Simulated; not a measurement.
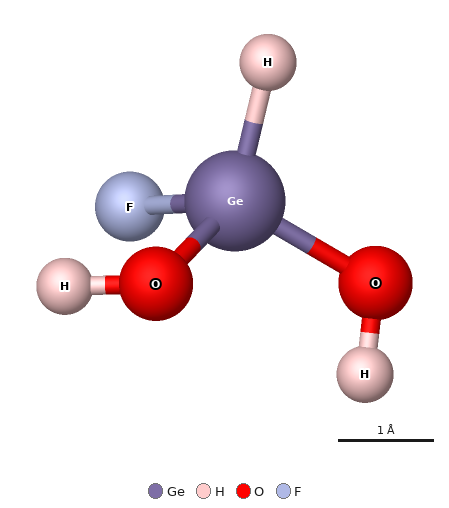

The input geometry (ball-and-stick view, seen at a tilt). Sticks mark near contacts.

**Molecular dynamics of GeH3O2F (part 1 of 5)**

System: GeH3O2F.
Method: RKS B3LYP-D4/def2-SVP.

It belongs to a series of runs on one base structure; here: dynamics from the start.

Input file:
```yaml
crystal:
  periodic: [false, false, false]
  atoms:
    - { symbol: Ge, position_ang: [-0.07734, -0.051472, 0.184342] }
    - { symbol: H, position_ang: [0.017246, -0.031708, 1.705878] }
    - { symbol: O, position_ang: [1.448004, 0.087255, -0.698646] }
    - { symbol: H, position_ang: [1.797782, -0.770674, -0.977494] }
    - { symbol: O, position_ang: [-1.133231, 1.255898, -0.327794] }
    - { symbol: H, position_ang: [-1.079427, 1.435, -1.277282] }
    - { symbol: F, position_ang: [-0.734933, -1.589399, -0.315104] }
basis:
  gaussian: { orbitals: def2-SVP }
hamiltonian:
  xc: b3lyp
  dispersion: d4
md:
  timestep: 0.5
  n_steps: 150
  ensemble: nvt_nose_hoover
  temperature: 1000.0
  initial_velocities: maxwell_boltzmann
  seed: 218902
  temperature_schedule:
    - { n_steps: 37, end_temperature: 1000.0 }
    - { n_steps: 113, end_temperature: 10.0 }
```

Run as:
```bash
dft run input.yaml --threads 1 --pin off --max-ram 2048MiB --backend cpu --events-out ev --progress --plain --runs-dir out
```

The program's output:
```
Engine: dft, aarch64-unknown-linux-gnu
Functional definition: B3LYP
  parameter a0 = 0.2
  parameter ax = 0.72
  parameter ac = 0.81
  exchange = (1 - a0 - ax)*slater_x + ax*b88_x + a0*exact_x
  correlation = (1 - ac)*vwn_rpa_c + ac*lyp_c
918 factors; integrals over basis functions are off by at most 3.4e-4 eV
mean field evaluation 1: about -63359.3424 eV, gradient 7.7e1 eV
mean field evaluation 2: about -63338.3962 eV, gradient 1.3e2 eV
mean field evaluation 4: about -63368.8542 eV, gradient 7.2e0 eV
mean field evaluation 8: about -63368.9432 eV, gradient 4.6e-2 eV
mean field -63368.94322181 eV, -2328.7657103890 hartree, gradient 1.8e-5 eV, S^2 0.000000; 0 other end points of the search recorded, 0 dependent functions left out
the calculation of the forces begins
reference -63368.94342199 eV, -2328.7657177454 hartree; 30, 30 occupied and 59, 59 virtual orbitals, 918 factors
md step     0: t =     0.00 fs  T =  1000.0 K (target 1000.0 K)  F+E_penalty+E_count = -63369.12206620 eV  E_kin = 0.646300 eV  conserved = -63368.47576620 eV  (24 SCF iters)
these checks for a lower state are left out or cut short: starts, cluster_reference, orbital_swaps, neighbouring_geometries, increment
918 factors; integrals over basis functions are off by at most 3.4e-4 eV
mean field evaluation 16: about -63368.9158 eV, gradient 1.7e0 eV
mean field -63368.93240742 eV, -2328.7653129676 hartree, gradient 7.2e-5 eV, S^2 0.000000; 0 other end points of the search recorded, 0 dependent functions left out
the calculation of the forces begins
reference -63368.93260724 eV, -2328.7653203110 hartree; 30, 30 occupied and 59, 59 virtual orbitals, 918 factors
md step     1: t =     0.50 fs  T =   983.8 K (target 1000.0 K)  F+E_penalty+E_count = -63369.11144024 eV  E_kin = 0.635853 eV  conserved = -63368.47558706 eV  (26 SCF iters, 3 dispersion substeps)
[... from here on the SCF iterations and repeated set-up lines of each step are left out, up to the last step ...]
md step     2: t =     1.00 fs  T =   941.6 K (target 1000.0 K)  F+E_penalty+E_count = -63369.08334488 eV  E_kin = 0.608555 eV  conserved = -63368.47479062 eV  (26 SCF iters, 3 dispersion substeps)
md step     3: t =     1.50 fs  T =   892.1 K (target 1000.0 K)  F+E_penalty+E_count = -63369.05035005 eV  E_kin = 0.576541 eV  conserved = -63368.47381188 eV  (26 SCF iters, 3 dispersion substeps)
md step     4: t =     2.00 fs  T =   857.2 K (target 1000.0 K)  F+E_penalty+E_count = -63369.02735015 eV  E_kin = 0.553988 eV  conserved = -63368.47337085 eV  (25 SCF iters, 3 dispersion substeps)
md step     5: t =     2.50 fs  T =   846.7 K (target 1000.0 K)  F+E_penalty+E_count = -63369.02103549 eV  E_kin = 0.547248 eV  conserved = -63368.47380457 eV  (25 SCF iters, 3 dispersion substeps)
md step     6: t =     3.00 fs  T =   851.6 K (target 1000.0 K)  F+E_penalty+E_count = -63369.02504062 eV  E_kin = 0.550359 eV  conserved = -63368.47471216 eV  (25 SCF iters, 3 dispersion substeps)
md step     7: t =     3.50 fs  T =   851.4 K (target 1000.0 K)  F+E_penalty+E_count = -63369.02562914 eV  E_kin = 0.550271 eV  conserved = -63368.47540591 eV  (24 SCF iters, 3 dispersion substeps)
md step     8: t =     4.00 fs  T =   829.8 K (target 1000.0 K)  F+E_penalty+E_count = -63369.01178738 eV  E_kin = 0.536329 eV  conserved = -63368.47552772 eV  (25 SCF iters, 3 dispersion substeps)
md step     9: t =     4.50 fs  T =   782.7 K (target 1000.0 K)  F+E_penalty+E_count = -63368.98094289 eV  E_kin = 0.505878 eV  conserved = -63368.47515814 eV  (25 SCF iters, 3 dispersion substeps)
md step    10: t =     5.00 fs  T =   717.6 K (target 1000.0 K)  F+E_penalty+E_count = -63368.93822336 eV  E_kin = 0.463780 eV  conserved = -63368.47456530 eV  (25 SCF iters, 3 dispersion substeps)
md step    11: t =     5.50 fs  T =   647.9 K (target 1000.0 K)  F+E_penalty+E_count = -63368.89255871 eV  E_kin = 0.418723 eV  conserved = -63368.47399012 eV  (25 SCF iters, 3 dispersion substeps)
md step    12: t =     6.00 fs  T =   587.1 K (target 1000.0 K)  F+E_penalty+E_count = -63368.85287211 eV  E_kin = 0.379474 eV  conserved = -63368.47358762 eV  (25 SCF iters, 3 dispersion substeps)
md step    13: t =     6.50 fs  T =   545.0 K (target 1000.0 K)  F+E_penalty+E_count = -63368.82546927 eV  E_kin = 0.352251 eV  conserved = -63368.47344903 eV  (25 SCF iters, 3 dispersion substeps)
md step    14: t =     7.00 fs  T =   524.7 K (target 1000.0 K)  F+E_penalty+E_count = -63368.81247710 eV  E_kin = 0.339135 eV  conserved = -63368.47361827 eV  (25 SCF iters, 3 dispersion substeps)
md step    15: t =     7.50 fs  T =   522.1 K (target 1000.0 K)  F+E_penalty+E_count = -63368.81115131 eV  E_kin = 0.337406 eV  conserved = -63368.47407555 eV  (25 SCF iters, 3 dispersion substeps)
md step    16: t =     8.00 fs  T =   526.1 K (target 1000.0 K)  F+E_penalty+E_count = -63368.81430740 eV  E_kin = 0.340000 eV  conserved = -63368.47469901 eV  (25 SCF iters, 3 dispersion substeps)
md step    17: t =     8.50 fs  T =   522.4 K (target 1000.0 K)  F+E_penalty+E_count = -63368.81240035 eV  E_kin = 0.337619 eV  conserved = -63368.47524162 eV  (26 SCF iters, 3 dispersion substeps)
md step    18: t =     9.00 fs  T =   499.2 K (target 1000.0 K)  F+E_penalty+E_count = -63368.79749503 eV  E_kin = 0.322655 eV  conserved = -63368.47537589 eV  (26 SCF iters, 3 dispersion substeps)
md step    19: t =     9.50 fs  T =   454.9 K (target 1000.0 K)  F+E_penalty+E_count = -63368.76823252 eV  E_kin = 0.293970 eV  conserved = -63368.47487669 eV  (26 SCF iters, 3 dispersion substeps)
md step    20: t =    10.00 fs  T =   401.8 K (target 1000.0 K)  F+E_penalty+E_count = -63368.73288093 eV  E_kin = 0.259666 eV  conserved = -63368.47390699 eV  (25 SCF iters, 3 dispersion substeps)
md step    21: t =    10.50 fs  T =   362.2 K (target 1000.0 K)  F+E_penalty+E_count = -63368.70643045 eV  E_kin = 0.234103 eV  conserved = -63368.47309664 eV  (24 SCF iters, 3 dispersion substeps)
md step    22: t =    11.00 fs  T =   354.1 K (target 1000.0 K)  F+E_penalty+E_count = -63368.70110848 eV  E_kin = 0.228876 eV  conserved = -63368.47308082 eV  (25 SCF iters, 3 dispersion substeps)
md step    23: t =    11.50 fs  T =   377.9 K (target 1000.0 K)  F+E_penalty+E_count = -63368.71718628 eV  E_kin = 0.244267 eV  conserved = -63368.47385705 eV  (25 SCF iters, 3 dispersion substeps)
md step    24: t =    12.00 fs  T =   416.6 K (target 1000.0 K)  F+E_penalty+E_count = -63368.74298481 eV  E_kin = 0.269227 eV  conserved = -63368.47479987 eV  (26 SCF iters, 3 dispersion substeps)
md step    25: t =    12.50 fs  T =   448.3 K (target 1000.0 K)  F+E_penalty+E_count = -63368.76390466 eV  E_kin = 0.289766 eV  conserved = -63368.47530346 eV  (25 SCF iters, 3 dispersion substeps)
md step    26: t =    13.00 fs  T =   460.6 K (target 1000.0 K)  F+E_penalty+E_count = -63368.77157942 eV  E_kin = 0.297668 eV  conserved = -63368.47521253 eV  (25 SCF iters, 3 dispersion substeps)
md step    27: t =    13.50 fs  T =   454.0 K (target 1000.0 K)  F+E_penalty+E_count = -63368.76669925 eV  E_kin = 0.293420 eV  conserved = -63368.47472554 eV  (25 SCF iters, 3 dispersion substeps)
md step    28: t =    14.00 fs  T =   439.2 K (target 1000.0 K)  F+E_penalty+E_count = -63368.75636230 eV  E_kin = 0.283831 eV  conserved = -63368.47412783 eV  (25 SCF iters, 3 dispersion substeps)
md step    29: t =    14.50 fs  T =   429.9 K (target 1000.0 K)  F+E_penalty+E_count = -63368.74972790 eV  E_kin = 0.277834 eV  conserved = -63368.47364380 eV  (26 SCF iters, 3 dispersion substeps)
md step    30: t =    15.00 fs  T =   437.7 K (target 1000.0 K)  F+E_penalty+E_count = -63368.75437237 eV  E_kin = 0.282872 eV  conserved = -63368.47341261 eV  (26 SCF iters, 3 dispersion substeps)
md step    31: t =    15.50 fs  T =   468.1 K (target 1000.0 K)  F+E_penalty+E_count = -63368.77393473 eV  E_kin = 0.302522 eV  conserved = -63368.47350209 eV  (26 SCF iters, 3 dispersion substeps)
md step    32: t =    16.00 fs  T =   518.9 K (target 1000.0 K)  F+E_penalty+E_count = -63368.80697576 eV  E_kin = 0.335358 eV  conserved = -63368.47390911 eV  (26 SCF iters, 3 dispersion substeps)
md step    33: t =    16.50 fs  T =   580.3 K (target 1000.0 K)  F+E_penalty+E_count = -63368.84707162 eV  E_kin = 0.375051 eV  conserved = -63368.47454463 eV  (25 SCF iters, 3 dispersion substeps)
md step    34: t =    17.00 fs  T =   637.4 K (target 1000.0 K)  F+E_penalty+E_count = -63368.88435471 eV  E_kin = 0.411932 eV  conserved = -63368.47521454 eV  (25 SCF iters, 3 dispersion substeps)
md step    35: t =    17.50 fs  T =   674.9 K (target 1000.0 K)  F+E_penalty+E_count = -63368.90872095 eV  E_kin = 0.436185 eV  conserved = -63368.47562341 eV  (25 SCF iters, 3 dispersion substeps)
md step    36: t =    18.00 fs  T =   684.5 K (target 1000.0 K)  F+E_penalty+E_count = -63368.91446239 eV  E_kin = 0.442392 eV  conserved = -63368.47547076 eV  (25 SCF iters, 3 dispersion substeps)
md step    37: t =    18.50 fs  T =   671.0 K (target 1000.0 K)  F+E_penalty+E_count = -63368.90465289 eV  E_kin = 0.433681 eV  conserved = -63368.47469246 eV  (25 SCF iters, 3 dispersion substeps)
md step    38: t =    19.00 fs  T =   652.9 K (target 995.6 K)  F+E_penalty+E_count = -63368.89163772 eV  E_kin = 0.421974 eV  conserved = -63368.47370494 eV  (26 SCF iters, 3 dispersion substeps)
md step    39: t =    19.50 fs  T =   652.3 K (target 986.9 K)  F+E_penalty+E_count = -63368.89045772 eV  E_kin = 0.421580 eV  conserved = -63368.47324105 eV  (26 SCF iters, 3 dispersion substeps)
md step    40: t =    20.00 fs  T =   679.4 K (target 978.1 K)  F+E_penalty+E_count = -63368.90808090 eV  E_kin = 0.439094 eV  conserved = -63368.47368710 eV  (26 SCF iters, 3 dispersion substeps)
md step    41: t =    20.50 fs  T =   724.5 K (target 969.3 K)  F+E_penalty+E_count = -63368.93785521 eV  E_kin = 0.468252 eV  conserved = -63368.47466641 eV  (25 SCF iters, 3 dispersion substeps)
md step    42: t =    21.00 fs  T =   765.7 K (target 960.6 K)  F+E_penalty+E_count = -63368.96487034 eV  E_kin = 0.494869 eV  conserved = -63368.47545575 eV  (25 SCF iters, 3 dispersion substeps)
md step    43: t =    21.50 fs  T =   784.1 K (target 951.8 K)  F+E_penalty+E_count = -63368.97656371 eV  E_kin = 0.506785 eV  conserved = -63368.47564467 eV  (25 SCF iters, 3 dispersion substeps)
md step    44: t =    22.00 fs  T =   774.0 K (target 943.1 K)  F+E_penalty+E_count = -63368.96921298 eV  E_kin = 0.500204 eV  conserved = -63368.47529422 eV  (25 SCF iters, 3 dispersion substeps)
md step    45: t =    22.50 fs  T =   742.0 K (target 934.3 K)  F+E_penalty+E_count = -63368.94751500 eV  E_kin = 0.479523 eV  conserved = -63368.47468987 eV  (25 SCF iters, 3 dispersion substeps)
md step    46: t =    23.00 fs  T =   701.6 K (target 925.5 K)  F+E_penalty+E_count = -63368.92044862 eV  E_kin = 0.453438 eV  conserved = -63368.47410650 eV  (25 SCF iters, 3 dispersion substeps)
md step    47: t =    23.50 fs  T =   666.5 K (target 916.8 K)  F+E_penalty+E_count = -63368.89697820 eV  E_kin = 0.430735 eV  conserved = -63368.47372267 eV  (26 SCF iters, 3 dispersion substeps)
md step    48: t =    24.00 fs  T =   645.7 K (target 908.0 K)  F+E_penalty+E_count = -63368.88308587 eV  E_kin = 0.417308 eV  conserved = -63368.47363002 eV  (26 SCF iters, 3 dispersion substeps)
md step    49: t =    24.50 fs  T =   641.5 K (target 899.2 K)  F+E_penalty+E_count = -63368.88019903 eV  E_kin = 0.414573 eV  conserved = -63368.47385077 eV  (26 SCF iters, 3 dispersion substeps)
md step    50: t =    25.00 fs  T =   648.4 K (target 890.5 K)  F+E_penalty+E_count = -63368.88481424 eV  E_kin = 0.419081 eV  conserved = -63368.47433788 eV  (26 SCF iters, 3 dispersion substeps)
md step    51: t =    25.50 fs  T =   655.1 K (target 881.7 K)  F+E_penalty+E_count = -63368.88932313 eV  E_kin = 0.423361 eV  conserved = -63368.47495710 eV  (26 SCF iters, 3 dispersion substeps)
md step    52: t =    26.00 fs  T =   647.1 K (target 873.0 K)  F+E_penalty+E_count = -63368.88427406 eV  E_kin = 0.418195 eV  conserved = -63368.47546928 eV  (26 SCF iters, 3 dispersion substeps)
md step    53: t =    26.50 fs  T =   613.4 K (target 864.2 K)  F+E_penalty+E_count = -63368.86222132 eV  E_kin = 0.396435 eV  conserved = -63368.47556510 eV  (25 SCF iters, 3 dispersion substeps)
md step    54: t =    27.00 fs  T =   553.2 K (target 855.4 K)  F+E_penalty+E_count = -63368.82241759 eV  E_kin = 0.357529 eV  conserved = -63368.47503288 eV  (25 SCF iters, 3 dispersion substeps)
md step    55: t =    27.50 fs  T =   479.8 K (target 846.7 K)  F+E_penalty+E_count = -63368.77365708 eV  E_kin = 0.310091 eV  conserved = -63368.47403959 eV  (26 SCF iters, 3 dispersion substeps)
md step    56: t =    28.00 fs  T =   416.0 K (target 837.9 K)  F+E_penalty+E_count = -63368.73130258 eV  E_kin = 0.268853 eV  conserved = -63368.47321554 eV  (26 SCF iters, 3 dispersion substeps)
md step    57: t =    28.50 fs  T =   380.1 K (target 829.2 K)  F+E_penalty+E_count = -63368.70779710 eV  E_kin = 0.245635 eV  conserved = -63368.47319504 eV  (26 SCF iters, 3 dispersion substeps)
md step    58: t =    29.00 fs  T =   372.6 K (target 820.4 K)  F+E_penalty+E_count = -63368.70349231 eV  E_kin = 0.240816 eV  conserved = -63368.47396865 eV  (26 SCF iters, 3 dispersion substeps)
md step    59: t =    29.50 fs  T =   376.6 K (target 811.6 K)  F+E_penalty+E_count = -63368.70675439 eV  E_kin = 0.243412 eV  conserved = -63368.47489940 eV  (27 SCF iters, 3 dispersion substeps)
md step    60: t =    30.00 fs  T =   370.7 K (target 802.9 K)  F+E_penalty+E_count = -63368.70315077 eV  E_kin = 0.239604 eV  conserved = -63368.47537540 eV  (27 SCF iters, 3 dispersion substeps)
md step    61: t =    30.50 fs  T =   342.8 K (target 794.1 K)  F+E_penalty+E_count = -63368.68468972 eV  E_kin = 0.221537 eV  conserved = -63368.47524665 eV  (26 SCF iters, 3 dispersion substeps)
md step    62: t =    31.00 fs  T =   294.3 K (target 785.4 K)  F+E_penalty+E_count = -63368.65259047 eV  E_kin = 0.190207 eV  conserved = -63368.47472052 eV  (27 SCF iters, 3 dispersion substeps)
md step    63: t =    31.50 fs  T =   236.7 K (target 776.6 K)  F+E_penalty+E_count = -63368.61451713 eV  E_kin = 0.152974 eV  conserved = -63368.47408822 eV  (27 SCF iters, 3 dispersion substeps)
md step    64: t =    32.00 fs  T =   184.6 K (target 767.8 K)  F+E_penalty+E_count = -63368.58015325 eV  E_kin = 0.119296 eV  conserved = -63368.47357268 eV  (27 SCF iters, 3 dispersion substeps)
md step    65: t =    32.50 fs  T =   150.3 K (target 759.1 K)  F+E_penalty+E_count = -63368.55757913 eV  E_kin = 0.097128 eV  conserved = -63368.47330589 eV  (27 SCF iters, 3 dispersion substeps)
md step    66: t =    33.00 fs  T =   140.3 K (target 750.3 K)  F+E_penalty+E_count = -63368.55101799 eV  E_kin = 0.090649 eV  conserved = -63368.47334886 eV  (27 SCF iters, 3 dispersion substeps)
md step    67: t =    33.50 fs  T =   153.5 K (target 741.5 K)  F+E_penalty+E_count = -63368.55978264 eV  E_kin = 0.099193 eV  conserved = -63368.47369951 eV  (27 SCF iters, 3 dispersion substeps)
md step    68: t =    34.00 fs  T =   181.5 K (target 732.8 K)  F+E_penalty+E_count = -63368.57833477 eV  E_kin = 0.117317 eV  conserved = -63368.47428159 eV  (27 SCF iters, 3 dispersion substeps)
md step    69: t =    34.50 fs  T =   210.6 K (target 724.0 K)  F+E_penalty+E_count = -63368.59761768 eV  E_kin = 0.136143 eV  conserved = -63368.47492345 eV  (27 SCF iters, 3 dispersion substeps)
md step    70: t =    35.00 fs  T =   226.3 K (target 715.3 K)  F+E_penalty+E_count = -63368.60792280 eV  E_kin = 0.146229 eV  conserved = -63368.47535291 eV  (27 SCF iters, 3 dispersion substeps)
md step    71: t =    35.50 fs  T =   219.4 K (target 706.5 K)  F+E_penalty+E_count = -63368.60320355 eV  E_kin = 0.141811 eV  conserved = -63368.47527249 eV  (27 SCF iters, 3 dispersion substeps)
md step    72: t =    36.00 fs  T =   193.4 K (target 697.7 K)  F+E_penalty+E_count = -63368.58547846 eV  E_kin = 0.124993 eV  conserved = -63368.47457473 eV  (27 SCF iters, 3 dispersion substeps)
md step    73: t =    36.50 fs  T =   165.1 K (target 689.0 K)  F+E_penalty+E_count = -63368.56601859 eV  E_kin = 0.106700 eV  conserved = -63368.47359358 eV  (27 SCF iters, 3 dispersion substeps)
md step    74: t =    37.00 fs  T =   156.8 K (target 680.2 K)  F+E_penalty+E_count = -63368.55994516 eV  E_kin = 0.101371 eV  conserved = -63368.47302115 eV  (27 SCF iters, 3 dispersion substeps)
md step    75: t =    37.50 fs  T =   181.4 K (target 671.5 K)  F+E_penalty+E_count = -63368.57593999 eV  E_kin = 0.117252 eV  conserved = -63368.47331970 eV  (28 SCF iters, 3 dispersion substeps)
md step    76: t =    38.00 fs  T =   232.4 K (target 662.7 K)  F+E_penalty+E_count = -63368.60954460 eV  E_kin = 0.150171 eV  conserved = -63368.47423647 eV  (27 SCF iters, 3 dispersion substeps)
md step    77: t =    38.50 fs  T =   289.0 K (target 653.9 K)  F+E_penalty+E_count = -63368.64673435 eV  E_kin = 0.186808 eV  conserved = -63368.47508645 eV  (26 SCF iters, 3 dispersion substeps)
md step    78: t =    39.00 fs  T =   331.2 K (target 645.2 K)  F+E_penalty+E_count = -63368.67393924 eV  E_kin = 0.214059 eV  conserved = -63368.47539992 eV  (26 SCF iters, 3 dispersion substeps)
md step    79: t =    39.50 fs  T =   349.9 K (target 636.4 K)  F+E_penalty+E_count = -63368.68538950 eV  E_kin = 0.226148 eV  conserved = -63368.47516204 eV  (29 SCF iters, 3 dispersion substeps)
md step    80: t =    40.00 fs  T =   349.0 K (target 627.7 K)  F+E_penalty+E_count = -63368.68386008 eV  E_kin = 0.225578 eV  conserved = -63368.47461986 eV  (29 SCF iters, 3 dispersion substeps)
md step    81: t =    40.50 fs  T =   340.3 K (target 618.9 K)  F+E_penalty+E_count = -63368.67720571 eV  E_kin = 0.219922 eV  conserved = -63368.47403911 eV  (26 SCF iters, 3 dispersion substeps)
md step    82: t =    41.00 fs  T =   337.0 K (target 610.1 K)  F+E_penalty+E_count = -63368.67424455 eV  E_kin = 0.217809 eV  conserved = -63368.47360561 eV  (25 SCF iters, 3 dispersion substeps)
md step    83: t =    41.50 fs  T =   349.5 K (target 601.4 K)  F+E_penalty+E_count = -63368.68168846 eV  E_kin = 0.225859 eV  conserved = -63368.47342698 eV  (27 SCF iters, 3 dispersion substeps)
md step    84: t =    42.00 fs  T =   381.9 K (target 592.6 K)  F+E_penalty+E_count = -63368.70230126 eV  E_kin = 0.246809 eV  conserved = -63368.47355073 eV  (27 SCF iters, 3 dispersion substeps)
md step    85: t =    42.50 fs  T =   431.2 K (target 583.8 K)  F+E_penalty+E_count = -63368.73409947 eV  E_kin = 0.278711 eV  conserved = -63368.47396371 eV  (27 SCF iters, 3 dispersion substeps)
md step    86: t =    43.00 fs  T =   487.7 K (target 575.1 K)  F+E_penalty+E_count = -63368.77062000 eV  E_kin = 0.315213 eV  conserved = -63368.47457273 eV  (26 SCF iters, 3 dispersion substeps)
md step    87: t =    43.50 fs  T =   537.2 K (target 566.3 K)  F+E_penalty+E_count = -63368.80253054 eV  E_kin = 0.347177 eV  conserved = -63368.47518037 eV  (26 SCF iters, 3 dispersion substeps)
md step    88: t =    44.00 fs  T =   566.2 K (target 557.6 K)  F+E_penalty+E_count = -63368.82086748 eV  E_kin = 0.365917 eV  conserved = -63368.47549200 eV  (26 SCF iters, 3 dispersion substeps)
```

Time and hardware: the B3LYP-D4/def2-SVP dynamics run behind this (7 atoms in its input) took 7.1 min on one thread of Arm Neoverse V2, with a peak memory of 0.18 GiB. The host was shared, so the time is rough. The program was a development build.
